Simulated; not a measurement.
**What do other settings change for graphene armchair nanoribbon, H-capped (96 atoms)?**

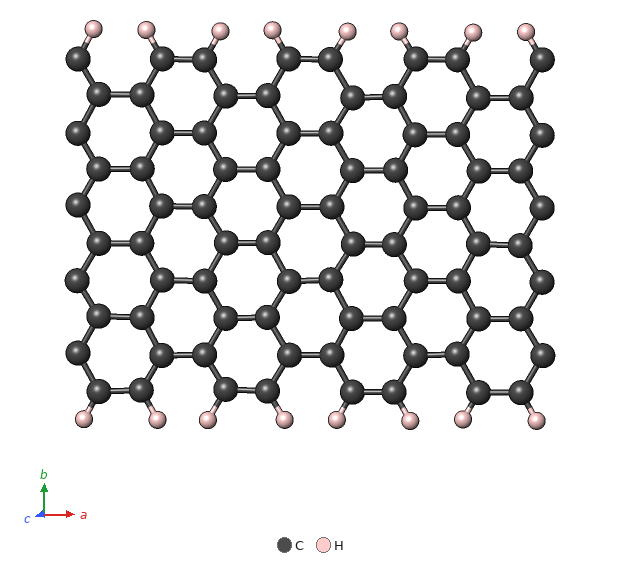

The cell (carbon dark grey, hydrogen pink).

The cell holds 96 atoms: 80 C and 16 H. Its edges and angles: a = 17.043 Å, b = 22.958 Å, c = 10.000 Å, α = 90.0°, β = 90.0°, γ = 90.0°. It derives from C (graphene). Graphene (a = 2.46 Å), rectangular cell with x along the armchair direction; strip nominally 12.5 Å wide, 4 periods, edges capped with H, 10 Å of vacuum; not relaxed, displaced by a Gaussian of 0.02 Å. Regions: sheet, 80 atoms (80 C); hydrogen, 16 atoms (16 H). Vacuum lies along b and c. The structure repeats along a.

Geometry: as in the input.

Reference run: Kohn-Sham DFT, PBE+D3(BJ), PAW (set soft_2), plane waves, cutoff 420 eV, Γ point, fermi-dirac smearing of 0.05 eV.

- r.m.s. force component: 1.207 eV/Å
- gap (highest filled to lowest empty level): 1.047 eV
- SCF cycles: 11
- time: 15 s on 8 threads of Intel Xeon 6975P-C (Granite Rapids), shared host

**Question.** The same geometry is run again with each of these changes. How far do the results move, and how long does each run take?
- k-mesh 2×1×1
- functional RPBE+D3(BJ)
- dispersion D3(BJ)+ATM
- cutoff 350 eV
- basis.precision = "f64", magnetization.spin_polarized = true, scf.eigensolver.kind = "davidson" and starting moments = "other"

Differences are against the plane-wave reference (Kohn-Sham DFT, PBE+D3(BJ), PAW (set soft_2), plane waves), whose r.m.s. force component is 1.21 eV/Å. Energies are set beside the reference only for runs with its functional, potentials and electron count. Times are for 8 threads of Intel Xeon 6975P-C (Granite Rapids), shared host. The reference's time includes ELF and grids, which some other runs skip.

```
                                                                                                                           run  Δ force, r.m.s. (meV/Å)  share of r.m.s. force (%)  Δ energy (meV/atom)  Δ gap (eV)  cycles   time  host memory (GiB)
                                                                                                                     reference                        -                          -                    -           -      11   15 s                3.5
                                                                                                                  k-mesh 2×1×1                     58.6                       4.86                -4.01      6.0e-4      11   27 s                9.9
                                                                                                        functional RPBE+D3(BJ)                     44.6                       3.70                    -      0.0014      11   13 s                3.5
                                                                                                         dispersion D3(BJ)+ATM                    0.388                     0.0322                    -           0      11   13 s                3.5
                                                                                                                 cutoff 350 eV                     13.5                       1.12                 23.4      0.0013      11  8.9 s                2.8
basis.precision = "f64", magnetization.spin_polarized = true, scf.eigensolver.kind = "davidson" and starting moments = "other"                    0.011                      0.001                    0           0      18   42 s                5.8
```

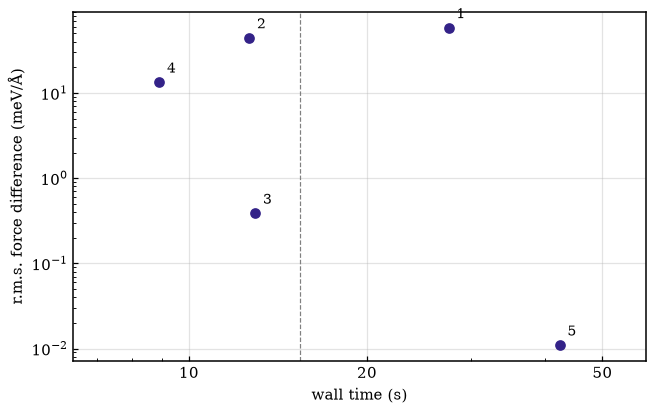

Force difference from the reference against wall time; the dashed line marks the reference's time. Points: 1 k-mesh 2×1×1; 2 functional RPBE+D3(BJ); 3 dispersion D3(BJ)+ATM; 4 cutoff 350 eV; 5 basis.precision = "f64", magnetization.spin_polarized = true, scf.eigensolver.kind = "davidson" and starting moments = "other".

Among the changes of functional, dispersion, potentials or spin set against this reference that can be judged, functional RPBE+D3(BJ) moves the forces most, by 45 meV/Å r.m.s. (3.7 %). Left aside here: basis.precision = "f64", magnetization.spin_polarized = true, scf.eigensolver.kind = "davidson" and starting moments = "other" (0.011 meV/Å). Among numerical settings the force difference runs from 13 meV/Å (cutoff 350 eV) to 59 meV/Å (k-mesh 2×1×1). The tighter setting k-mesh 2×1×1 moves forces by 4.9 %, so the reference isn't converged in that respect. The main run has no spin polarisation, so any moments at edges, vacancies or dangling bonds can't form in it.

[Logs are printed without paths, hosts, clocks, repeated set-up lines and the standing remarks that a program may print on its own settings, such as how far it seeks lower states.]

[Hosts, paths, dates, database ids (printed as entryN), source tags and the programs' standing remarks are cut or masked in the printed files.]
